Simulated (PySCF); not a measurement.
Atomic calculation, with input and output: O⁺

- system: O⁺, configuration 1s2 2s2 2p2 3s1, multiplicity 4.
- method: unrestricted TPSS, dyall-av2z, non-relativistic, point nucleus (PySCF)

## The input
```python
from pyscf import gto, scf, dft, mp, cc
import basis_set_exchange as bse
mol = gto.M(atom="O 0 0 0", charge=1, spin=3, symmetry="D2h",
            basis=gto.basis.parse(bse.get_basis("dyall-av2z", elements=["O"], fmt="nwchem")))
mf = dft.UKS(mol, xc="TPSS")
mf.irrep_nelec = {'Ag': (3, 2), 'B1u': (1, 0), 'B2u': (1, 0)}
mf.kernel()
```

The script is an equivalent of what the driver set up; the driver started from orbitals of its own, so the log can be shorter than this script's would be, and it computed the properties (radii, ⟨L²⟩, response) afterwards. It held the occupations shell by shell, which the script's counts by irreducible representation don't always enforce.

## Log (extracts)
```
damping factor = 0
level_shift factor = 0
DIIS = <class 'pyscf.scf.diis.CDIIS'>
diis_start_cycle = 1
diis_space = 10
diis_damp = 0
SCF conv_tol = 1e-09
SCF conv_tol_grad = None
number electrons alpha = 5  beta = 2
XC functionals = TPSS
    J. Tao, J. P. Perdew, V. N. Staroverov, and G. E. Scuseria.,  Phys. Rev. Lett. 91, 146401 (2003)
    J. P. Perdew, J. Tao, V. N. Staroverov, and G. E. Scuseria.,  J. Chem. Phys. 120, 6898 (2004)
    J. Tao, J. P. Perdew, V. N. Staroverov, and G. E. Scuseria.,  Phys. Rev. Lett. 91, 146401 (2003)
    J. P. Perdew, J. Tao, V. N. Staroverov, and G. E. Scuseria.,  J. Chem. Phys. 120, 6898 (2004)
cycle= 1 E= -73.7409546316234  delta_E= -0.0034  |g|= 0.00918  |ddm|= 0.066
cycle= 2 E= -73.7409775863246  delta_E= -2.3e-05  |g|= 0.00106  |ddm|= 0.013
cycle= 3 E= -73.7409779663925  delta_E= -3.8e-07  |g|= 0.000267  |ddm|= 0.00325
cycle= 4 E= -73.7409779844735  delta_E= -1.81e-08  |g|= 1.87e-05  |ddm|= 0.000187
cycle= 5 E= -73.7409779846851  delta_E= -2.12e-10  |g|= 1.63e-06  |ddm|= 0.000104
converged SCF energy = -73.7409779846851  <S^2> = 3.7515429  2S+1 = 4.0007714
```

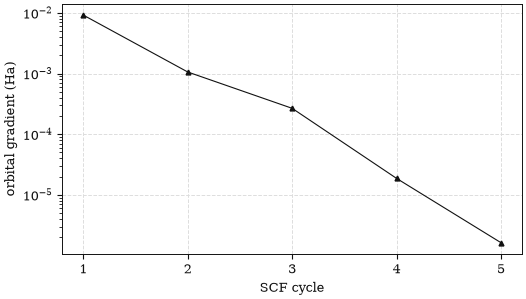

Fig. 1: Convergence: orbital gradient against the SCF cycle. The residual falls at every step. It goes from 0.0092 to 1.6×10⁻⁶ in 5 steps.

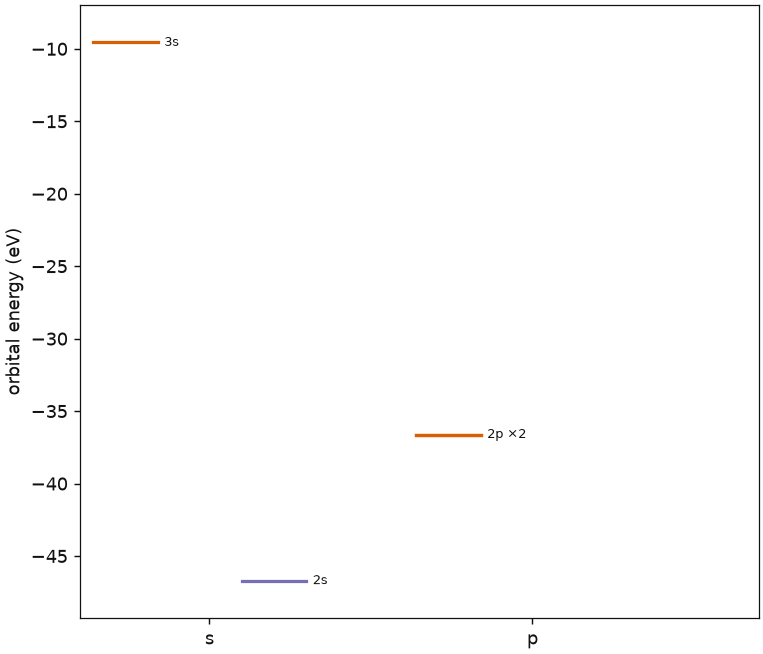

Fig. 2: Orbital energies of the mean field, from the top down to −46.7 eV, by angular momentum, α spin at the left of each column and β at the right; ×n counts the orbitals under one label. Empty levels that the record names by l alone aren't drawn. The highest filled orbital is 3s α at −9.56 eV, the lowest empty one p α at −35.0 eV.

## Results in brief

| quantity | value |
| --- | --- |
| outcome | converged |
| total energy | −73.740978 hartree |
| kinetic energy | 73.597739 hartree |
| ⟨S²⟩ | 3.752 |
| ⟨L²⟩ | 2.00 |
| SCF iterations | 5 |
| hardware | 1 CPU thread, shared host |
| CPU time | 4.2 s (integrals apart) |

## Remarks

The driver held the occupations shell by shell, and empty p levels lie below the filled 3s. This is not the ground configuration of the species. To bear in mind: unstable response matrix: no polarizability.
